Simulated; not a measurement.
**CH2NP (SMILES NC#P): levels of theory compared**

We compute a comparison of 6 runs (B3LYP/STO-3G, BHLYP/STO-3G, BLYP/STO-3G, PBE/STO-3G, SVWN5/STO-3G, UPBE/STO-3G) of CH2NP. 

The results are computed with an electronic-structure code.

79 further runs of the same task are left out: 14 that didn't finish, 65 set aside as unsound or not needed.

### Step 1. Starting point

CH2NP: 5 atoms, total charge 0, spin state singlet. SMILES: `NC#P`. The P3–C2 distance was set to 3.895 Å, away from the relaxed value. At this shape a bond of the SMILES string is far longer than usual.

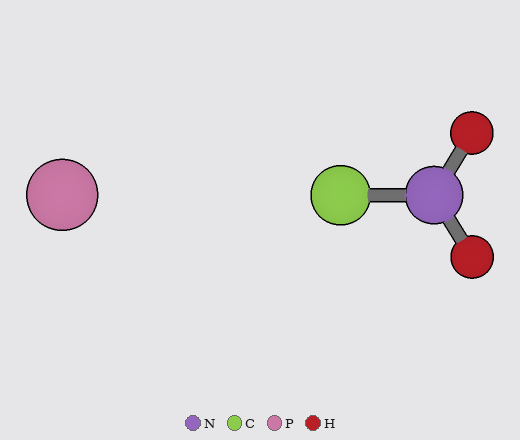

The structure, seen from a chosen angle (nitrogen purple, carbon green, phosphorus pink, hydrogen red).

### Step 2. A single-point energy at B3LYP/STO-3G (run 1)

Contents of input.yaml:

```yaml
crystal:
  periodic: [false, false, false]
  atoms:
    - symbol: "N"
      position_ang: [-1.493587, 2.151284, -1.433980]
    - symbol: C
      position_ang: [-0.849777, 1.192684, -0.786010]
    - symbol: P
      position_ang: [1.223400, -1.594860, 0.975620]
    - symbol: H
      position_ang: [-2.290187, 1.886144, -1.995990]
    - symbol: H
      position_ang: [-1.565427, 3.054804, -0.987530]
basis:
  gaussian:
    orbitals: STO-3G
hamiltonian:
  xc: {name: B3LYP}
accuracy: high
```

The run is started by

```sh
dft run input.yaml --threads 1 --pin off --max-ram 2610MiB --events-out events.jsonl --progress --plain --runs-dir runs
```

Output:

```text
Warning: RAYON_NUM_THREADS=1 ignored (pool sized by the plan → 1); use --threads N
Functional definition: B3LYP
  name "B3LYP"
  parameter a0 = 0.2
  parameter ax = 0.72
  parameter ac = 0.81
  exchange = (1 - a0 - ax)*slater_x + ax*b88_x + a0*exact_x
  correlation = (1 - ac)*vwn_rpa_c + ac*lyp_c
329 factors; integrals over basis functions are off by at most 1.5e-8 eV
mean field evaluation 1: about -11687.2996 eV, gradient 2.5e1 eV
mean field evaluation 2: about -11592.1674 eV, gradient 5.6e1 eV
mean field evaluation 4: about -11621.5842 eV, gradient 9.2e1 eV
mean field evaluation 8: about -11688.0162 eV, gradient 1.8e1 eV
mean field evaluation 16: about -11697.5864 eV, gradient 1.2e-3 eV
mean field evaluation 32: about -11697.5752 eV, gradient 1.7e-1 eV
mean field evaluation 64: about -11697.5828 eV, gradient 2.9e-2 eV
mean field -11697.58635088 eV, -429.8783694860 hartree, gradient 2.5e-8 eV, S^2 0.000000; 7 other end points of the search recorded, 0 dependent functions left out
reference -11697.58638370 eV, -429.8783706920 hartree; 15, 15 occupied and 6, 6 virtual orbitals, 329 factors
Total energy: -11697.58638370 eV, -429.8783706920 hartree
```

Wall time 2.5 s (1 thread of Arm Neoverse V2, shared host); peak memory 0.093 GiB.

### Step 3. A single-point energy at BHLYP/STO-3G (run 2)

Contents of run.yaml:

```yaml
crystal:
  periodic: [false, false, false]
  atoms:
    - {symbol: "N", position_ang: [-1.493587, 2.151284, -1.433980]}
    - {symbol: C, position_ang: [-0.849777, 1.192684, -0.786010]}
    - {symbol: P, position_ang: [1.223400, -1.594860, 0.975620]}
    - {symbol: H, position_ang: [-2.290187, 1.886144, -1.995990]}
    - {symbol: H, position_ang: [-1.565427, 3.054804, -0.987530]}
basis:
  gaussian:
    orbitals: STO-3G
magnetization:
  spin_polarized: false
hamiltonian:
  xc: {name: BHLYP}
accuracy: high
```

The run is started by

```sh
dft run run.yaml --threads 1 --pin off --max-ram 2610MiB --events-out events.jsonl --progress --plain --runs-dir runs
```

Output:

```text
Warning: RAYON_NUM_THREADS=1 ignored (pool sized by the plan → 1); use --threads N
Functional definition: BHLYP
  name "BHLYP"
  parameter a = 0.5
  exchange = (1 - a)*b88_x + a*exact_x
  correlation = lyp_c
329 factors; integrals over basis functions are off by at most 1.5e-8 eV
mean field evaluation 1: about -11687.5259 eV, gradient 8.2e0 eV
mean field evaluation 2: about -11604.1501 eV, gradient 4.7e1 eV
mean field evaluation 4: about -11609.5859 eV, gradient 4.8e1 eV
mean field evaluation 8: about -11695.4709 eV, gradient 1.8e0 eV
mean field evaluation 16: about -11695.5074 eV, gradient 2.5e-3 eV
mean field evaluation 32: about -11695.0488 eV, gradient 8.4e0 eV
mean field -11695.50742646 eV, -429.8019704226 hartree, gradient 1.1e-8 eV, S^2 0.000000; 6 other end points of the search recorded, 0 dependent functions left out
reference -11695.50744900 eV, -429.8019712512 hartree; 15, 15 occupied and 6, 6 virtual orbitals, 329 factors
Total energy: -11695.50744900 eV, -429.8019712512 hartree
```

Wall time 1.6 s (1 thread of Arm Neoverse V2, shared host); peak memory 0.093 GiB.

Runs 3 to 4 aren't shown in full; the table further down has their settings and results.

### Step 4. A single-point energy at SVWN5/STO-3G (run 5)

Contents of job.yaml:

```yaml
crystal:
  periodic: [false, false, false]
  atoms:
    - symbol: "N"
      position_ang: [-1.493587, 2.151284, -1.433980]
    - symbol: C
      position_ang: [-0.849777, 1.192684, -0.786010]
    - symbol: P
      position_ang: [1.223400, -1.594860, 0.975620]
    - symbol: H
      position_ang: [-2.290187, 1.886144, -1.995990]
    - symbol: H
      position_ang: [-1.565427, 3.054804, -0.987530]
basis:
  gaussian:
    orbitals: STO-3G
magnetization:
  spin_polarized: false
  initial_magnetization: 0
hamiltonian:
  xc: {name: SVWN5}
accuracy: high
```

The run is started by

```sh
dft run job.yaml --threads 1 --pin off --max-ram 2610MiB --events-out events.jsonl --progress --plain --runs-dir runs
```

Output:

```text
Warning: RAYON_NUM_THREADS=1 ignored (pool sized by the plan → 1); use --threads N
Functional definition: SVWN5
  name "SVWN5"
  exchange = slater_x
  correlation = vwn5_c
329 factors; integrals over basis functions are off by at most 1.5e-8 eV
mean field evaluation 1: about -11627.8548 eV, gradient 2.5e1 eV
mean field evaluation 2: about -11531.8075 eV, gradient 5.9e1 eV
mean field evaluation 4: about -11544.8498 eV, gradient 4.6e1 eV
mean field evaluation 8: about -11629.3969 eV, gradient 1.7e1 eV
mean field evaluation 16: about -11640.0407 eV, gradient 2.2e-1 eV
mean field evaluation 32: about -11629.6859 eV, gradient 1.3e1 eV
mean field evaluation 64: about -11639.9649 eV, gradient 1.2e0 eV
mean field evaluation 96: about -11639.9085 eV, gradient 1.0e-2 eV
mean field -11640.04763928 eV, -427.7638608360 hartree, gradient 1.8e-8 eV, S^2 0.000000; 9 other end points of the search recorded, 0 dependent functions left out
reference -11640.04764139 eV, -427.7638609134 hartree; 15, 15 occupied and 6, 6 virtual orbitals, 329 factors
Total energy: -11640.04764139 eV, -427.7638609134 hartree
```

It took 2.4 s on 1 thread of Arm Neoverse V2, shared host.

### Step 5. The energy at UPBE/STO-3G (run 6)

Contents of in.yaml:

```yaml
crystal:
  periodic: [false, false, false]
  atoms:
    - {symbol: "N", position_ang: [-1.493587, 2.151284, -1.433980]}
    - {symbol: C, position_ang: [-0.849777, 1.192684, -0.786010]}
    - {symbol: P, position_ang: [1.223400, -1.594860, 0.975620]}
    - {symbol: H, position_ang: [-2.290187, 1.886144, -1.995990]}
    - {symbol: H, position_ang: [-1.565427, 3.054804, -0.987530]}
basis:
  gaussian:
    orbitals: STO-3G
total_charge: 0
magnetization:
  spin_polarized: true
  initial_magnetization: 0
hamiltonian:
  xc: {name: PBE}
accuracy: high
```

The run is started by

```sh
dft run in.yaml --threads 1 --pin off --max-ram 2610MiB --events-out events.jsonl --progress --plain --runs-dir runs
```

Output, shortened:

```text
Warning: RAYON_NUM_THREADS=1 ignored (pool sized by the plan → 1); use --threads N
Functional definition: PBE
  name "PBE"
[...]
329 factors; integrals over basis functions are off by at most 1.5e-8 eV
[...]
mean field -11692.82781049 eV, -429.7034963521 hartree, gradient 3.9e-8 eV, S^2 2.002760; 9 other end points of the search recorded, 0 dependent functions left out
reference -11692.82781266 eV, -429.7034964320 hartree; 15, 15 occupied and 6, 6 virtual orbitals, 329 factors
Total energy: -11692.82781266 eV, -429.7034964320 hartree
```

Wall time 31 s (1 thread of Arm Neoverse V2, shared host); peak memory 0.13 GiB.

### Step 6. Overview of the runs

```csv
run,level,energy (Eh),wall time
1,B3LYP/STO-3G,-429.878371,2.5 s
2,BHLYP/STO-3G,-429.801971,1.6 s
3,BLYP/STO-3G,-429.825064,5.1 s
4,PBE/STO-3G,-429.605442,4.5 s
5,SVWN5/STO-3G,-427.763861,2.4 s
6,UPBE/STO-3G,-429.703496,31 s
```

### Step 7. Summary of results

| quantity | value |
| --- | --- |
| run 6: total energy | -429.70350 Eh |
| run 6: ⟨S²⟩ | 2.003 |

What this shows: Totals of different functionals can't be ranked against each other. In runs 1, 2, 3, 4, 5, 6 the basis is minimal, so the values are rough. In runs 1, 2, 3, 4, 5 a closed-shell determinant meets a far-stretched bond, which it describes badly. Spin contamination of the reference: run 6 ⟨S²⟩ = 2.00. Where it is this large, the reference is a mixture of spin states, and values that rest on it are in doubt. All runs together took 47 s, the longest 31 s.
